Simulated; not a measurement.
# Calculations on TaNH3Cl4F

Part 1: Relaxation

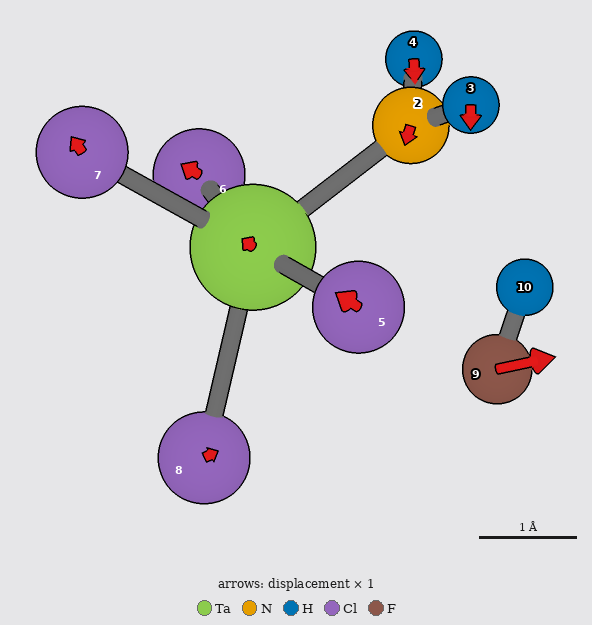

This is a relaxation of TaNH$_{3}$Cl$_{4}$F. The starting structure is drawn; red arrows show the displacements, at their true length. The two geometries are superimposed by the best rigid fit.

A ball-and-stick model, seen at a tilt.

The run was meant to prepare an end point of a later path (reaction) calculation, from a guessed geometry; whether the relaxed structure still is that end point isn't judged here.

Method: RHF/def2-SVP. Settings: no spin polarisation; force threshold 0.03 eV/Å; at most 50 steps.

Atoms of which element are displaced furthest, and by how much?

Answer. Fluorine: up to 0.69 Å, against 0.34 Å for chlorine.

Describe the change and its energy.

Answer. The atom that moves furthest after the best rigid fit is the F atom (0.69 Å). Largest moves by element: F 0.69 Å, Cl 0.34 Å, H 0.28 Å, N 0.23 Å, Ta 0.17 Å. Some distances before and after: F–Ta 3.131 → 3.882 Å, H–Ta 3.090 → 3.227 Å, N–Ta 2.091 → 1.976 Å, Cl–Ta 2.285 → 2.310 Å. Bond angles that change, for instance: N–Ta–Cl 136.0° → 120.3°, Cl–Ta–Cl 110.2° → 118.8°, N–Ta–Cl 113.8° → 120.9°. After 11 accepted moves (13 points after the start) the energy has fallen by 3.89 kcal/mol. Largest force component: 2.1 eV/Å at the start, 0.025 eV/Å at the end. The line search rejected the trial steps at points 4, 10 of the run, counted from 0.

Limits of the set-up: the start holds two separate molecules, 2.3 Å apart at their closest, whose relative position is a soft coordinate and is computed without a dispersion correction; Hartree-Fock leaves out electron correlation.

Part 2: Relaxation

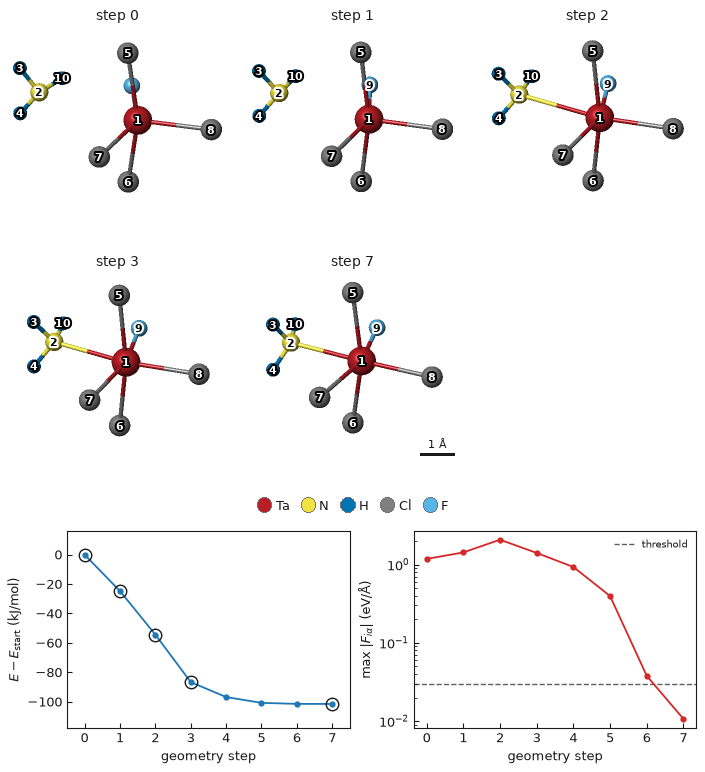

Frames of a relaxation of TaNH3Cl4F, marked on the history of the run. The picture is a ball-and-stick view, seen at a tilt.

The run was meant to prepare an end point of a later path (reaction) calculation, from a guessed geometry; whether the relaxed structure still is that end point isn't judged here.

Level of theory: RHF/def2-SVP. (no spin polarisation; force threshold 0.03 eV/Å; at most 50 steps)

**Describe the path.**

Over 7 geometry steps the energy falls by 101.5 kJ/mol. The largest force component goes from 1.2 to 0.011 eV/Å. The largest moves after the best rigid fit, 0.79 Å, are those of H3 and H4. Largest moves by element: H 0.79 Å, N 0.56 Å, Cl 0.53 Å, Ta 0.45 Å, F 0.38 Å. Some distances before and after: Ta1–H3 3.986 → 2.890 Å, Ta1–H4 3.981 → 2.890 Å, Ta1–N2 3.338 → 2.350 Å, Ta1–H10 3.231 → 2.839 Å. New bonds form, among them: Ta1–N2 (3.34 → 2.35 Å). Among the angles between lasting bonds that change: Cl7–Ta1–F9 144.5° → 162.0°, Cl8–Ta1–F9 108.5° → 98.3°, Cl7–Ta1–Cl8 107.0° → 99.7°. From step 0 to 1: H atoms move most (0.19 Å), energy −24.7 kJ/mol. From step 1 to 2: H atoms move most (0.20 Å), energy −29.6 kJ/mol. From step 2 to 3: H atoms move most (0.20 Å), energy −32.3 kJ/mol. From step 3 to 7: H atoms move most (0.21 Å), energy −14.9 kJ/mol.

```json
{"step": "0", "E − E(0), kJ/mol": "0.00", "largest force component, eV/Å": "1.1815"}
{"step": "1", "E − E(0), kJ/mol": "-24.70", "largest force component, eV/Å": "1.4291"}
{"step": "2", "E − E(0), kJ/mol": "-54.33", "largest force component, eV/Å": "2.0783"}
{"step": "3", "E − E(0), kJ/mol": "-86.64", "largest force component, eV/Å": "1.4086"}
{"step": "4", "E − E(0), kJ/mol": "-96.81", "largest force component, eV/Å": "0.9314"}
{"step": "5", "E − E(0), kJ/mol": "-100.75", "largest force component, eV/Å": "0.3965"}
{"step": "6", "E − E(0), kJ/mol": "-101.46", "largest force component, eV/Å": "0.0378"}
{"step": "7", "E − E(0), kJ/mol": "-101.50", "largest force component, eV/Å": "0.0107"}
```

Limits of the set-up: Hartree-Fock leaves out electron correlation.

Part 3: Path

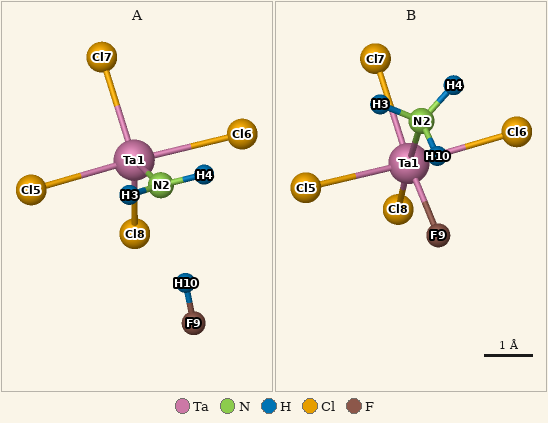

The two relaxed end points of a path for TaNH$_{3}$Cl$_{4}$F. A ball-and-stick model, seen from a free direction.

Method: RHF/def2-SVP.

Run with 7 movable images; climbing image; force threshold 0.05 eV/Å; iteration limit 60.

Start:
```xyz
10

Ta   -0.0586    0.2796    0.0273
N     1.8953    0.0448    0.2074
H     2.3908    0.2769    1.0513
H     2.5095    0.0104   -0.5885
Cl   -0.0268    0.6609    2.3489
Cl    0.3033   -0.1200   -2.2629
Cl   -0.9712    2.3600   -0.3900
Cl   -1.4711   -1.5297    0.2320
F     2.0302   -2.9241    0.6909
H     2.1272   -2.0345    0.5558
```

End:
```xyz
10

Ta   -0.0450   -0.5344    0.1613
N     2.2434   -0.0031    0.2356
H     2.4626    0.6532    0.9695
H     2.5780    0.3816   -0.6347
Cl    0.1107   -0.1278    2.4871
Cl    0.4380   -0.8927   -2.1273
Cl   -0.2754    1.7807   -0.2387
Cl   -2.2555   -1.1578    0.1080
F     0.7073   -2.2260    0.4950
H     2.7646   -0.8494    0.4163
```

Question: What barrier does the band find between them, and by what path?

Answer: The energy climbs by 5.1 kcal/mol to image 4 and then falls by 47.8 kcal/mol, so the end point sits at −42.7 kcal/mol. Breaking: F9–H10 (0.91 → 1.04 at the top → 2.48 Å). Forming: N2–H10 (2.12 → 1.43 at the top → 1.01 Å), Ta1–F9 (3.88 → 2.25 at the top → 1.88 Å). The band converged in 22 iterations, with a climbing image at the top.

Energies of the converged images:

| image | path (Å) | E (kcal/mol) |
| --- | --- | --- |
| 0 | 0.00 | 0.0 |
| 1 | 0.62 | 0.7 |
| 2 | 1.25 | 0.7 |
| 3 | 1.87 | 0.7 |
| 4 | 2.50 | 5.1 |
| 5 | 2.93 | -19.1 |
| 6 | 3.37 | -36.8 |
| 7 | 3.80 | -41.5 |
| 8 | 4.24 | -42.7 |

The geometry at the top of the path:

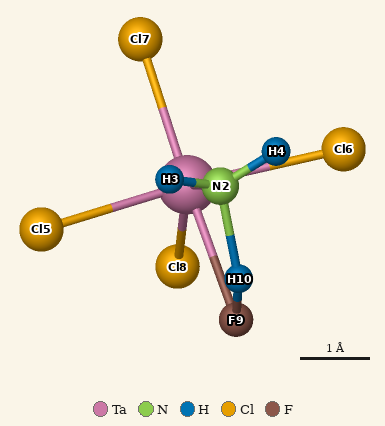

Limits of the set-up: Hartree-Fock leaves out electron correlation.

Timing: 4 timed runs behind this needed 24 s to 6.8 min of wall time each, on 4 threads of Arm Neoverse V1. Launch command: `dft run input.yaml --threads 4 --pin off --max-ram 5120MiB --backend cpu --events-out ev --progress --plain --runs-dir out`. The hosts were shared, and the program was a development build.
